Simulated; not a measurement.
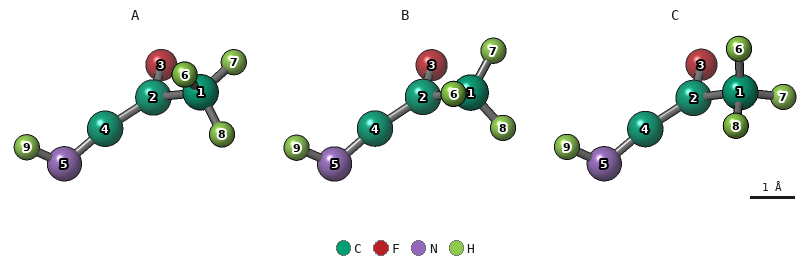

3 geometries from a converged minimum-energy path of C3H4FN, shuffled. A ball-and-stick model, seen from a free direction.

The calculation used RKS B3LYP-D4/def2-SVP. Settings: 9 movable images; climbing image; force threshold 0.05 eV/Å; iteration limit 27; starting path by image-dependent pair potential.

**One of them is the converged climbing image. Which?**

A. In order along the path, whose images run from 0 to 10: B (image 3, +6.4 kJ/mol), A (image 5, +9.8 kJ/mol), C (image 9, +0.8 kJ/mol). The motion is a rotation about the C1–C2 bond by about 120°. No bond forms or breaks between the ends. Bond angles that change up to the highest image, for instance: C2–C1–H7 110.9° → 107.6°, C2–C1–H8 110.3° → 112.3°.

The run took 8.5 min on 1 thread of Intel(R) Xeon(R) Processor @ 2.50GHz (Skylake/Cascade Lake) (shared host), peak memory 0.19 GiB.
